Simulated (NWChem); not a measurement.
**Run report: CH$_{7}$NSn, energy and gradient calculation**

System: CH$_{7}$NSn, SMILES C[NH][SnH3].
Method: B3LYP/def2-SVP, RKS, core potentials def2-SVP (NWChem 7.3.0).

The geometry comes from this level: PBE0-D4/def2-TZVP.

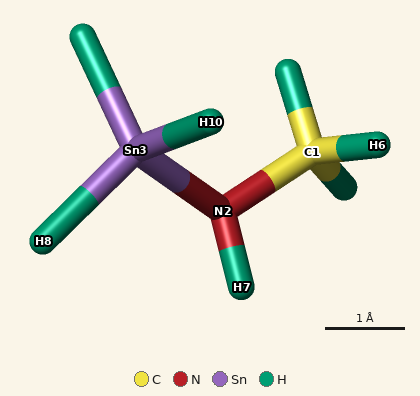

Fig. 1: The structure (stick view, seen at a tilt; atoms are numbered from 1 in the order of the input). Sticks mark near contacts.

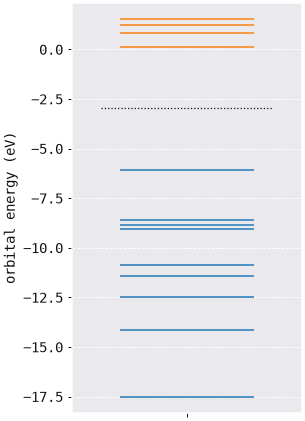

Fig. 2: Orbital energies near the frontier; the dotted line parts filled from empty levels, and levels within 0.02 eV of each other stand side by side. Highest filled −6.05 eV, lowest empty 0.14 eV, 6.19 eV apart.

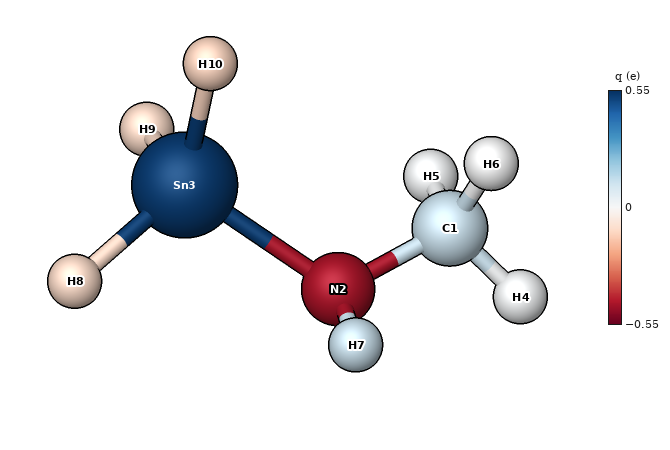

Fig. 3: Mulliken charges, as the colour of each atom (ball-and-stick view, seen at a tilt; atoms are numbered from 1 in the order of the input; Mulliken charges depend strongly on the basis). By element: C +0.12, N −0.45, Sn +0.52 and H −0.12 to +0.12 e.

The input that produced these results follows, with the program's output.

## Input file
```python
from ase import Atoms
from ase.calculators.nwchem import NWChem

system = Atoms('CNSnHHHHHHH', positions=[
    [-0.898400, 0.758000, -0.879200],
    [-0.343000, -0.532900, -0.516500],
    [0.897300, -0.629400, 1.085100],
    [-1.664200, 0.637600, -1.652700],
    [-1.396800, 1.201100, -0.011700],
    [-0.168200, 1.494600, -1.247500],
    [0.037300, -1.004000, -1.326200],
    [1.451700, -2.239000, 1.169900],
    [-0.052600, -0.195500, 2.433700],
    [2.220200, 0.458400, 0.948000],
])

calc = NWChem(
    label='ch7nsn',
    theory='dft',
    memory='2200 mb',
    basis='def2-SVP',
    basispar='spherical bse',
    dft={'xc': 'b3lyp', 'mult': '1', 'grid': 'xfine', 'convergence': 'energy 1e-08', 'iterations': '100', 'mulliken': None},
    **{'ecp bse': {'Sn library': 'def2-SVP'}},
)
system.calc = calc

forces = system.get_forces()
e = system.get_potential_energy()
print(f"E = {e:.6f} eV")
print("forces (eV/A):")
for s, f in zip(system.symbols, forces):
    print(f"{s:2s} {f[0]:10.5f} {f[1]:10.5f} {f[2]:10.5f}")
print("dipole (e A):", system.get_dipole_moment().round(4))
```

## File ch7nsn.nwi
```
title "ch7nsn"

permanent_dir ch7nsn

scratch_dir ch7nsn

start ch7nsn

geometry units angstrom nocenter noautosym noautoz
  C  -8.9839999999999998e-01 7.5800000000000001e-01 -8.7919999999999998e-01
  N  -3.4300000000000003e-01 -5.3290000000000004e-01 -5.1649999999999996e-01
  Sn 8.9729999999999999e-01 -6.2939999999999996e-01 1.0851000000000000e+00
  H  -1.6641999999999999e+00 6.3759999999999994e-01 -1.6527000000000001e+00
  H  -1.3968000000000000e+00 1.2011000000000001e+00 -1.1700000000000000e-02
  H  -1.6819999999999999e-01 1.4945999999999999e+00 -1.2475000000000001e+00
  H  3.7300000000000000e-02 -1.0040000000000000e+00 -1.3262000000000000e+00
  H  1.4517000000000000e+00 -2.2389999999999999e+00 1.1698999999999999e+00
  H  -5.2600000000000001e-02 -1.9550000000000001e-01 2.4337000000000000e+00
  H  2.2202000000000002e+00 4.5839999999999997e-01 9.4799999999999995e-01
end

memory 2200 mb

basis spherical bse noprint
   * library def2-SVP
end

dft
  xc b3lyp
  mult 1
  grid xfine
  convergence energy 1e-08
  iterations 100
  mulliken
end
ecp bse
  Sn library def2-SVP
end

task dft gradient
```

Launch command:
```bash
export ASE_NWCHEM_COMMAND="nwchem PREFIX.nwi > PREFIX.nwo"
python run.py
```

## The program's output
```
E = -8471.585886 eV
forces (eV/A):
C     0.03193   -0.23053    0.02854
N    -0.33157    0.07369   -0.13956
Sn    0.26883   -0.06459    0.35250
H    -0.23942    0.01399   -0.24014
H    -0.16162    0.17247    0.22549
H     0.18342    0.27279   -0.13339
H     0.10608   -0.21237   -0.27953
H     0.06155   -0.17484    0.02273
H    -0.09117    0.03183    0.15612
H     0.17196    0.11755    0.00725
dipole (e A): [ 0.1042  0.0564 -0.1226]
```

## Results in brief

| quantity | value |
| --- | --- |
| outcome | converged |
| total energy | −311.325042 hartree |
| basis functions | 89 |
| largest force | 0.448 eV/Å |
| HOMO | −6.05 eV |
| LUMO | 0.14 eV |
| dipole moment | 0.82 D |
| hardware | 1 thread of Intel Xeon @ 2.50GHz (Skylake/Cascade Lake), 16 GiB of memory available, shared host |
| wall time | 59 s |
| peak memory | 0.15 GiB |
